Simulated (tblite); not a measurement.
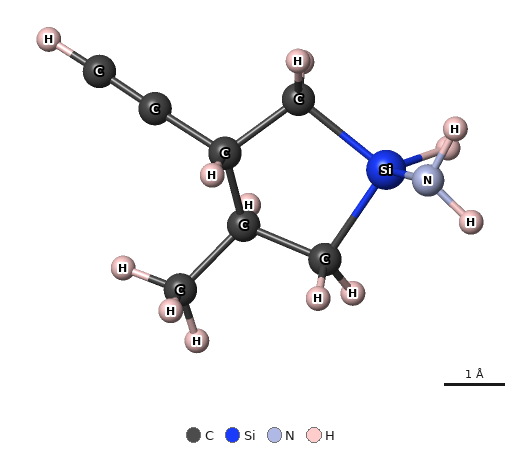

**Figure 1.** The input geometry (ball-and-stick view, seen at a tilt). Bond lengths as drawn: C–C 1.19 to 1.56 Å, C–H 1.07 to 1.11 Å, C–Si 1.90 Å, H–N 1.01 to 1.02 Å, H–Si 1.49 Å and N–Si 1.69 Å.

# C₇H₁₃NSi: geometry relaxation

C₇H₁₃NSi, computed with GFN2-xTB geometry optimisation, gas phase (tblite 0.8.0).

It belongs to a series of runs on one base structure; here: constitutional isomer.

**Output**
```
step      E/eV     max force
  0    -713.11175    1.963
  1    -713.14975    3.708
  2    -713.19613    1.565
  3    -713.23075    0.337
  4    -713.24538    0.312
  5    -713.27917    0.565
  6    -713.29009    0.339
  7    -713.30555    0.303
  8    -713.31377    0.289
  9    -713.31827    0.168
 10    -713.32061    0.118
 11    -713.32309    0.119
 12    -713.32597    0.206
 13    -713.32929    0.206
 14    -713.33206    0.118
 15    -713.33389    0.097
 16    -713.33507    0.084
 17    -713.33598    0.071
 18    -713.33677    0.057
 19    -713.33745    0.066
 20    -713.33802    0.065
 21    -713.33851    0.044
 22    -713.33893    0.043
 23    -713.33930    0.038
 24    -713.33964    0.050
 25    -713.33992    0.039
 26    -713.34014    0.031
 27    -713.34031    0.027
 28    -713.34047    0.031
 29    -713.34061    0.029
 30    -713.34073    0.024
 31    -713.34083    0.021
 32    -713.34093    0.021
 33    -713.34101    0.020
 34    -713.34107    0.018
 35    -713.34113    0.017
 36    -713.34120    0.022
 37    -713.34129    0.025
 38    -713.34138    0.020
 39    -713.34146    0.020
 40    -713.34152    0.021
 41    -713.34159    0.025
 42    -713.34167    0.022
 43    -713.34175    0.025
 44    -713.34184    0.022
 45    -713.34193    0.027
 46    -713.34205    0.030
 47    -713.34217    0.034
 48    -713.34227    0.027
 49    -713.34233    0.016
 50    -713.34239    0.017
 51    -713.34244    0.015
 52    -713.34248    0.014
 53    -713.34250    0.012
 54    -713.34252    0.010
```

**Trajectory as extended XYZ (Å, eV, eV/Å), 5 of the 55 frames kept, from step=0 to step=54**
```
22
Properties=species:S:1:pos:R:3:forces:R:3 step=0 energy=-713.11175
C     0.0171    3.5655    0.0573   -0.0530   1.0780  -0.1430
C     0.0201    2.3827    0.2076   -0.0600  -1.5950   0.3600
C     0.0550    0.9136    0.4211   -0.0870   0.8130  -0.7490
C     1.4926    0.3870    0.2601    0.1370  -0.3330   0.8420
Si    1.2991   -1.4686   -0.0939   -0.3250   0.9820  -1.6680
N     1.6109   -2.4417    1.2461    0.9460  -1.0870   1.0220
C    -0.5559   -1.3440   -0.4812    0.1670   0.1700   0.2580
C    -0.8394    0.1769   -0.6163   -0.1790  -0.5690   0.2400
C    -2.3311    0.4493   -0.4323   -0.2480   0.4410   0.1940
H    -0.0107    4.6235   -0.0773    0.0460  -0.6370   0.0510
H    -0.3212    0.6889    1.4285    0.0970   0.0590  -0.1590
H     2.0046    0.8530   -0.5723   -0.0170   0.3000  -0.0130
H     2.0761    0.5660    1.1838   -0.2360   0.1360  -0.5250
H     2.1230   -1.9277   -1.2436   -0.1490   0.2090  -0.0540
H     2.6035   -2.4009    1.4829   -0.4120  -0.0630   0.2880
H     1.4140   -3.4147    1.0455   -0.1130  -0.0080   0.3270
H    -0.8198   -1.8842   -1.3884   -0.1960   0.1160   0.0610
H    -1.1252   -1.7803    0.3567    0.0330   0.2690  -0.3720
H    -0.5641    0.4958   -1.6287    0.1490  -0.0010   0.1340
H    -2.6620    0.1895    0.5826    0.1470   0.0340  -0.2740
H    -2.9323   -0.1232   -1.1426    0.1840  -0.0110   0.0830
H    -2.5649    1.5129   -0.5965    0.1680  -0.3040   0.0950
22
Properties=species:S:1:pos:R:3:forces:R:3 step=14 energy=-713.33206
C     0.0028    3.5221    0.0492   -0.0040  -0.1160   0.0230
C     0.0020    2.3351    0.2143   -0.0500   0.0100   0.0520
C     0.0475    0.8975    0.4006    0.0550  -0.0570  -0.0100
C     1.4926    0.3853    0.2664    0.0480  -0.0690  -0.0070
Si    1.3236   -1.4629   -0.1629    0.0120   0.0280  -0.0090
N     1.6583   -2.4655    1.2079    0.0010   0.0080  -0.0080
C    -0.5450   -1.3474   -0.4886    0.0100   0.0100   0.0260
C    -0.8336    0.1519   -0.6196    0.0070   0.0090  -0.0290
C    -2.3118    0.4598   -0.4282   -0.0560   0.0330   0.0280
H    -0.0053    4.5635   -0.0807   -0.0030  -0.0210  -0.0180
H    -0.3180    0.6521    1.4051   -0.0130   0.0510  -0.0020
H     1.9814    0.9160   -0.5519    0.0150   0.0070   0.0320
H     2.0584    0.6005    1.1724   -0.0200  -0.0020  -0.0480
H     2.0764   -1.8119   -1.3838   -0.0110   0.0220   0.0100
H     2.5804   -2.4179    1.6154   -0.0630   0.0370  -0.0350
H     1.3712   -3.4323    1.1661   -0.0160   0.0760  -0.0100
H    -0.8825   -1.8715   -1.3818    0.0150  -0.0020   0.0340
H    -1.1140   -1.7475    0.3513    0.0030  -0.0190   0.0130
H    -0.5390    0.4835   -1.6194    0.0630  -0.0050  -0.0750
H    -2.6255    0.1944    0.5781   -0.0340  -0.0380   0.0720
H    -2.9172   -0.1026   -1.1348    0.0020  -0.0410  -0.0360
H    -2.5131    1.5174   -0.5764    0.0390   0.0800  -0.0040
22
Properties=species:S:1:pos:R:3:forces:R:3 step=27 energy=-713.34031
C    -0.0053    3.4988    0.0539   -0.0060  -0.0160  -0.0040
C    -0.0068    2.3143    0.2294    0.0000   0.0130   0.0190
C     0.0541    0.8783    0.4048   -0.0100   0.0060  -0.0060
C     1.5031    0.3810    0.2619   -0.0150   0.0130  -0.0020
Si    1.3281   -1.4555   -0.1873   -0.0180   0.0040   0.0030
N     1.6387   -2.4345    1.2003    0.0130  -0.0100   0.0100
C    -0.5441   -1.3558   -0.4838   -0.0130   0.0170  -0.0030
C    -0.8288    0.1422   -0.6206    0.0040   0.0130  -0.0050
C    -2.3059    0.4667   -0.4274    0.0160   0.0020  -0.0030
H    -0.0172    4.5378   -0.0909   -0.0100  -0.0010   0.0030
H    -0.3125    0.6272    1.4074    0.0150   0.0050  -0.0020
H     1.9906    0.9318   -0.5427    0.0030   0.0040  -0.0060
H     2.0642    0.5872    1.1714    0.0000  -0.0170  -0.0050
H     2.0731   -1.7899   -1.4133    0.0120  -0.0180  -0.0100
H     2.5553   -2.3837    1.6158    0.0050  -0.0010   0.0080
H     1.3392   -3.3963    1.1722   -0.0040  -0.0030   0.0090
H    -0.8914   -1.8884   -1.3672   -0.0100   0.0000   0.0050
H    -1.1007   -1.7493    0.3678    0.0200  -0.0170   0.0040
H    -0.5216    0.4674   -1.6211   -0.0030   0.0080  -0.0070
H    -2.6244    0.1923    0.5778   -0.0090  -0.0060  -0.0210
H    -2.9128   -0.0840   -1.1442    0.0020   0.0140   0.0110
H    -2.4855    1.5317   -0.5649    0.0080  -0.0100   0.0040
22
Properties=species:S:1:pos:R:3:forces:R:3 step=40 energy=-713.34152
C    -0.0195    3.4956    0.0564   -0.0030   0.0120   0.0010
C    -0.0084    2.3122    0.2377    0.0040  -0.0050   0.0030
C     0.0573    0.8759    0.4061    0.0070   0.0000   0.0000
C     1.5054    0.3781    0.2537    0.0060  -0.0050  -0.0020
Si    1.3299   -1.4593   -0.1956    0.0060  -0.0050   0.0010
N     1.6399   -2.4284    1.2008   -0.0060   0.0070  -0.0040
C    -0.5435   -1.3533   -0.4847    0.0060  -0.0140   0.0040
C    -0.8277    0.1445   -0.6201    0.0090  -0.0070  -0.0050
C    -2.3041    0.4723   -0.4303    0.0090   0.0030  -0.0040
H    -0.0405    4.5346   -0.0870   -0.0070   0.0010   0.0040
H    -0.3042    0.6197    1.4090    0.0090   0.0000   0.0010
H     1.9928    0.9330   -0.5484   -0.0080  -0.0020  -0.0030
H     2.0709    0.5728    1.1628    0.0010   0.0110   0.0010
H     2.0793   -1.8114   -1.4161   -0.0140   0.0060   0.0140
H     2.5555   -2.3780    1.6184    0.0020  -0.0010  -0.0030
H     1.3314   -3.3876    1.1880    0.0010   0.0000   0.0020
H    -0.9018   -1.8876   -1.3624   -0.0050  -0.0030   0.0030
H    -1.0857   -1.7471    0.3761   -0.0190  -0.0040  -0.0050
H    -0.5188    0.4709   -1.6198   -0.0020   0.0050  -0.0090
H    -2.6324    0.1854    0.5680   -0.0010  -0.0090  -0.0120
H    -2.9100   -0.0626   -1.1595    0.0030   0.0010   0.0080
H    -2.4761    1.5398   -0.5538    0.0020   0.0080   0.0050
22
Properties=species:S:1:pos:R:3:forces:R:3 step=54 energy=-713.34252
C    -0.0422    3.4943    0.0682   -0.0010  -0.0050   0.0040
C    -0.0069    2.3103    0.2434   -0.0030   0.0020  -0.0030
C     0.0668    0.8733    0.4039    0.0050   0.0020   0.0000
C     1.5128    0.3745    0.2416    0.0030   0.0030   0.0010
Si    1.3260   -1.4661   -0.1912    0.0030   0.0060   0.0040
N     1.6392   -2.4230    1.2123    0.0020  -0.0040   0.0050
C    -0.5465   -1.3546   -0.4823   -0.0020   0.0040   0.0000
C    -0.8210    0.1448   -0.6225    0.0000   0.0040   0.0040
C    -2.2956    0.4796   -0.4354   -0.0030   0.0040  -0.0010
H    -0.0826    4.5336   -0.0693    0.0040   0.0000   0.0050
H    -0.2882    0.6117    1.4078    0.0000  -0.0010  -0.0040
H     1.9920    0.9214   -0.5707   -0.0080   0.0000  -0.0050
H     2.0876    0.5781    1.1431    0.0000   0.0010  -0.0010
H     2.0669   -1.8292   -1.4117    0.0060  -0.0040  -0.0070
H     2.5605   -2.3755    1.6179   -0.0020   0.0010   0.0030
H     1.3251   -3.3805    1.2119   -0.0030   0.0010  -0.0010
H    -0.9059   -1.8887   -1.3596    0.0030  -0.0040  -0.0020
H    -1.0970   -1.7418    0.3764    0.0010  -0.0050  -0.0010
H    -0.5092    0.4696   -1.6221    0.0000  -0.0060   0.0010
H    -2.6338    0.1671    0.5516   -0.0020   0.0010  -0.0020
H    -2.8996   -0.0309   -1.1830   -0.0050  -0.0040   0.0010
H    -2.4589    1.5514   -0.5310    0.0030   0.0050   0.0000
```

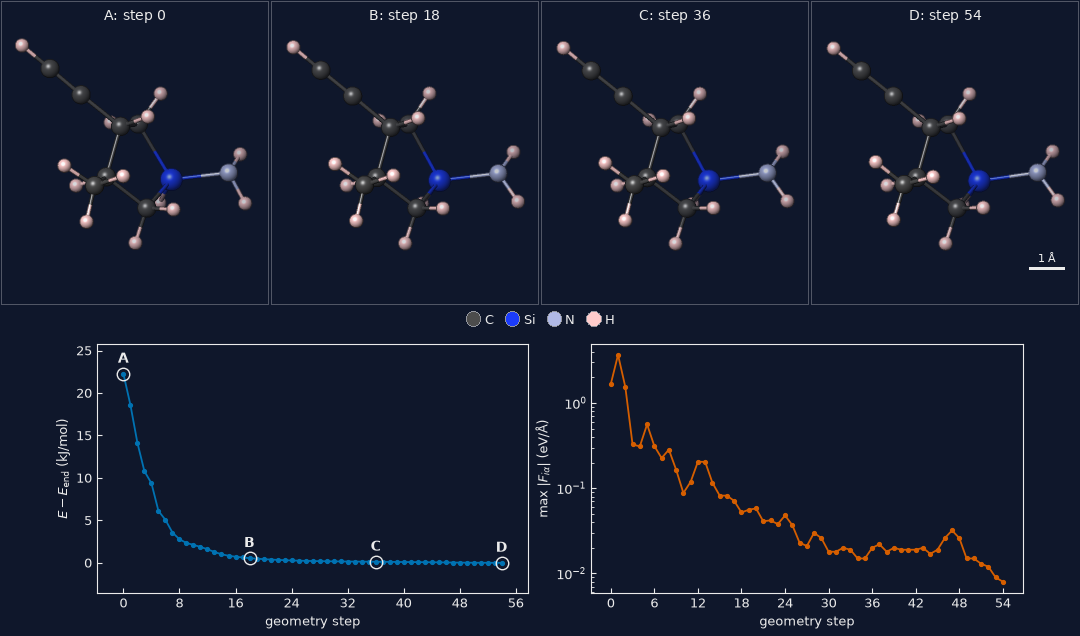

**Figure 2.** Frames of the relaxation (ball-and-stick view, seen at a tilt) above the curves, on which the letters mark them (steps are counted from 0).

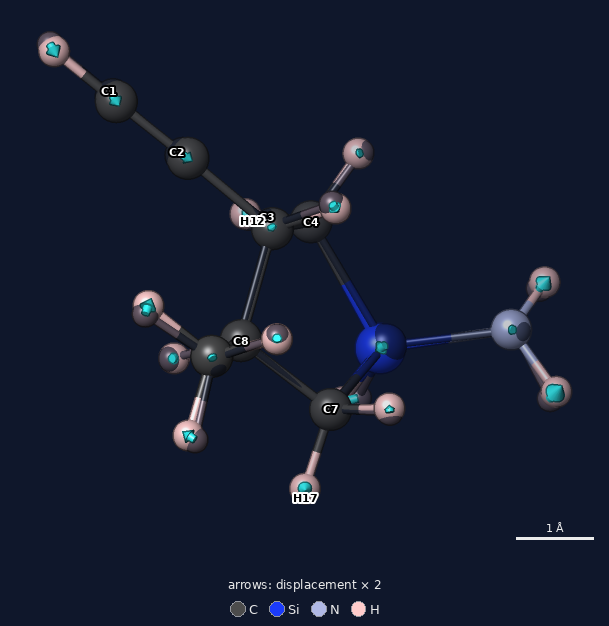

**Figure 3.** Start (faint) and end (solid) with the displacements as teal arrows, magnified 2 times (ball-and-stick view, seen at a tilt). The two geometries are laid on each other by the best rigid fit. The energy falls by 22.3 kJ/mol in 54 geometry steps. Largest force component: 1.7 eV/Å at the start, 0.008 eV/Å at the end. H14 moves most after the best rigid fit: 0.20 Å. By element the largest moves are H 0.20 Å, Si 0.10 Å, C 0.09 Å, N 0.05 Å. Distances before and after: Si5–N6 1.685 → 1.727 Å, C2–C3 1.485 → 1.448 Å, C7–C8 1.553 → 1.531 Å, C4–H13 1.107 → 1.088 Å. Among the angles that change: Si5–N6–H15 109.9° → 117.8°, N6–Si5–H14 109.5° → 116.5°, Si5–N6–H16 111.2° → 118.0°. (Atoms are counted from 1 in the order of the input.)

This output came from the following input.

**Input**
```
{"job": {"kind": "relax", "xc": "GFN2-xTB", "basis": "xTB"}, "charge": 0, "multiplicity": 1}
C      0.017100     3.565500     0.057300
C      0.020100     2.382700     0.207600
C      0.055000     0.913600     0.421100
C      1.492600     0.387000     0.260100
Si     1.299100    -1.468600    -0.093900
N      1.610900    -2.441700     1.246100
C     -0.555900    -1.344000    -0.481200
C     -0.839400     0.176900    -0.616300
C     -2.331100     0.449300    -0.432300
H     -0.010700     4.623500    -0.077300
H     -0.321200     0.688900     1.428500
H      2.004600     0.853000    -0.572300
H      2.076100     0.566000     1.183800
H      2.123000    -1.927700    -1.243600
H      2.603500    -2.400900     1.482900
H      1.414000    -3.414700     1.045500
H     -0.819800    -1.884200    -1.388400
H     -1.125200    -1.780300     0.356700
H     -0.564100     0.495800    -1.628700
H     -2.662000     0.189500     0.582600
H     -2.932300    -0.123200    -1.142600
H     -2.564900     1.512900    -0.596500
```

The first line tells a small driver script what to run in tblite; the rest is the geometry in Å.

Launched with:
```bash
OMP_NUM_THREADS=1 python <driver script> task.json out
```

**Key numbers**

```tsv
quantity	value
outcome	converged
total energy	−713.3425 eV
hardware	1 CPU thread, shared host
peak memory	0.18 GiB
```

Timing: the GFN2-xTB geometry optimisation behind this (22 atoms in its input) needed 0.39 s of wall time on one thread of Arm Neoverse V2. The machine was shared, so the time is rough.
